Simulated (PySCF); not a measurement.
## C4H12O4Si: NMR shielding calculation

The run: NMR shielding calculation of C4H12O4Si, SMILES CO[Si](OC)(OC)OC. Method and program: GIAO CAM-B3LYP/6-31G* NMR shielding, non-relativistic, gas phase (PySCF 2.14.0).

The geometry comes from this level: GFN2-xTB. Figures and captions count atoms from 1; the log counts them from 0 in places.

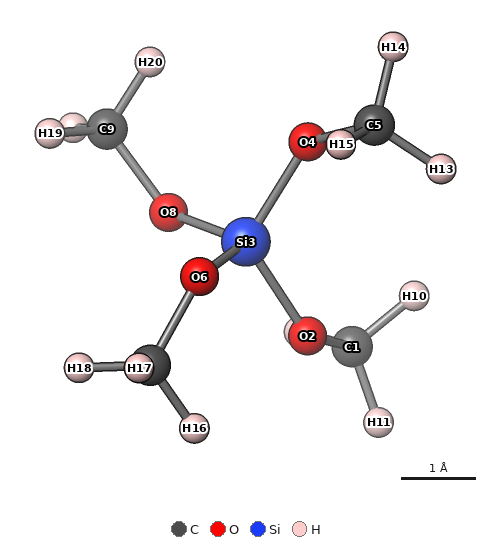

*The structure as given in the input (ball-and-stick view, seen at a tilt; atoms are numbered from 1 in the order of the input).*

Bond lengths as drawn: C–H 1.09 Å, C–O 1.41 Å and O–Si 1.62 Å.

The input:
```
{"job": {"xc": "CAM-B3LYP", "basis": "6-31G*", "kind": "nmr", "pop": true}, "charge": 0, "multiplicity": 1}
C      1.231798    -1.355381    -2.019397
O      0.431542    -1.309794    -0.865192
Si    -0.000796     0.000141    -0.007350
O      1.164768     0.742765     0.846655
C      1.799881     0.284463     2.013365
O     -1.083856    -0.523876     1.084366
C     -2.187259    -1.366195     0.865409
O     -0.514640     1.094851    -1.092563
C     -0.846094     2.440314    -0.856860
H      2.261910    -1.080736    -1.782748
H      1.203222    -2.378300    -2.396330
H      0.849627    -0.670636    -2.776846
H      2.434796    -0.575860     1.791212
H      2.412198     1.102439     2.394294
H      1.061838    -0.005353     2.761688
H     -1.878260    -2.274487     0.347372
H     -2.603069    -1.619368     1.841292
H     -2.944711    -0.857290     0.265378
H     -1.753762     2.511034    -0.253598
H     -0.034820     2.947702    -0.334152
H     -1.013233     2.910511    -1.826465
```

The first line tells a small driver script what to run in PySCF; the rest is the geometry in Å.

Hardware: 1 CPU thread, shared host.

Launch command:
```bash
OMP_NUM_THREADS=1 python <driver script> task.json out
```

What the program printed:
```
coarse grid: 17752 points
cycle   1  E = -749.8146972833  dE =  1.393e+00  |g| = 1.135e+00  |ddm| = 4.069e+00
cycle   2  E = -749.7371986923  dE =  7.750e-02  |g| = 1.337e+00  |ddm| = 1.724e+00
cycle   3  E = -750.0538894971  dE = -3.167e-01  |g| = 4.050e-02  |ddm| = 9.327e-01
cycle   4  E = -750.0542467318  dE = -3.572e-04  |g| = 1.335e-02  |ddm| = 4.025e-02
cycle   5  E = -750.0542860433  dE = -3.931e-05  |g| = 5.045e-03  |ddm| = 1.536e-02
cycle   6  E = -750.0542921551  dE = -6.112e-06  |g| = 3.167e-04  |ddm| = 3.959e-03
final grid: 166056 points
cycle   7  E = -749.9673379364  dE = -1.948e-05  |g| = 4.846e-03  |ddm| = 1.167e-02
cycle   8  E = -749.9673396263  dE = -1.690e-06  |g| = 4.304e-03  |ddm| = 6.677e-03
cycle   9  E = -749.9673437732  dE = -4.147e-06  |g| = 4.346e-04  |ddm| = 2.831e-03
cycle  10  E = -749.9673438068  dE = -3.359e-08  |g| = 1.360e-04  |ddm| = 4.086e-04
cycle  11  E = -749.9673438102  dE = -3.390e-09  |g| = 3.818e-05  |ddm| = 1.455e-04
cycle  12  E = -749.9673438105  dE = -3.188e-10  |g| = 6.114e-06  |ddm| = 4.091e-05
```

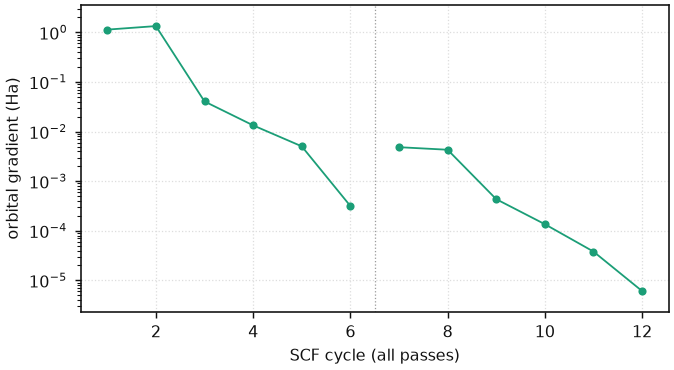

*Convergence of the self-consistent field: orbital gradient against the SCF cycle. The dotted line marks the change from a coarse to the final integration grid.*

The first 6 cycles use a coarse grid, the final grid takes over at cycle 7, and the field converges after 12 cycles in all.

```
converged SCF energy = -749.9673438105

GIAO shielding tensors (ppm)
atom      isotropic    diamagn.    paramagn.     s11        s22        s33       span
  0 C      145.586     243.341     -97.755    121.101    123.499    192.160     71.059
  1 O      322.967     395.268     -72.301    274.780    330.925    363.196     88.416
  2 Si     484.182     886.784    -402.602    483.943    484.072    484.531      0.588
  3 O      323.104     395.264     -72.159    275.712    330.271    363.330     87.618
  4 C      145.546     243.386     -97.839    121.096    123.418    192.126     71.030
  5 O      323.177     395.310     -72.132    275.480    330.755    363.298     87.818
  6 C      145.539     243.346     -97.807    121.055    123.436    192.125     71.069
  7 O      322.771     395.225     -72.454    274.615    330.420    363.279     88.664
  8 C      145.543     243.399     -97.856    121.062    123.459    192.110     71.048
  9 H       28.652      29.731      -1.079     23.931     26.726     35.299     11.368
 10 H       28.774      29.049      -0.275     24.308     26.626     35.388     11.080
 11 H       28.568      29.827      -1.259     23.720     27.273     34.712     10.992
 12 H       28.659      29.736      -1.077     23.954     26.704     35.319     11.365
 13 H       28.777      29.074      -0.297     24.313     26.631     35.387     11.075
 14 H       28.565      29.876      -1.311     23.702     27.319     34.675     10.973
 15 H       28.563      29.845      -1.282     23.706     27.296     34.688     10.982
 16 H       28.772      29.060      -0.287     24.308     26.626     35.384     11.076
 17 H       28.653      29.723      -1.070     23.941     26.708     35.310     11.369
 18 H       28.658      29.746      -1.088     23.945     26.724     35.306     11.361
 19 H       28.568      29.865      -1.297     23.714     27.315     34.675     10.961
 20 H       28.778      29.066      -0.288     24.317     26.628     35.388     11.070
```

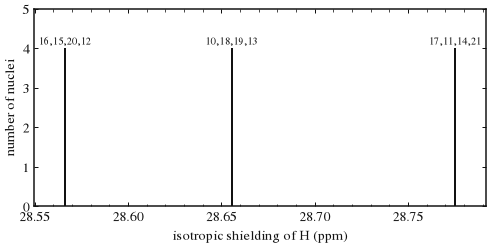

*Isotropic shieldings of the hydrogen nuclei in this fixed geometry, labelled by atom number; shielding grows to the right, so chemical shift grows to the left.*

The least shielded is H16 (28.6 ppm), the most shielded H21 (28.8 ppm).

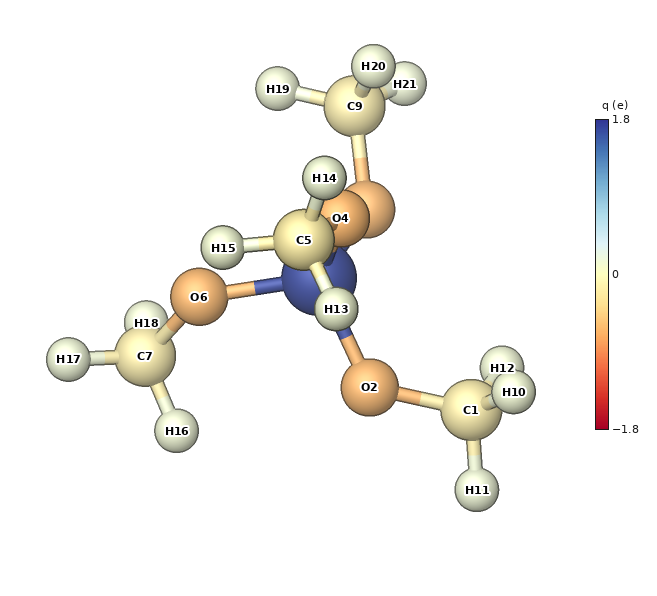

*IAO charges, as the colour of each atom (ball-and-stick view, seen at a tilt; atoms are numbered from 1 in the order of the input).*

By element: C −0.18, O −0.65, Si +1.70 and H +0.13 to +0.14 e.

Summary:

| quantity | value |
| --- | --- |
| outcome | converged |
| total energy | −749.967344 hartree |
| HOMO | −9.18 eV |
| LUMO | 3.11 eV |
| dipole moment | 0.03 D |
| isotropic shielding, C | 145.5 ppm |
| isotropic shielding, O | 322.8 to 323.2 ppm |
| isotropic shielding, Si | 484.2 ppm |
| isotropic shielding, H | 28.6 to 28.8 ppm |
| wall time | 28 s |
| peak memory | 0.93 GiB |

Hardware used: one thread of Arm Neoverse V2. The machine was shared with other jobs.
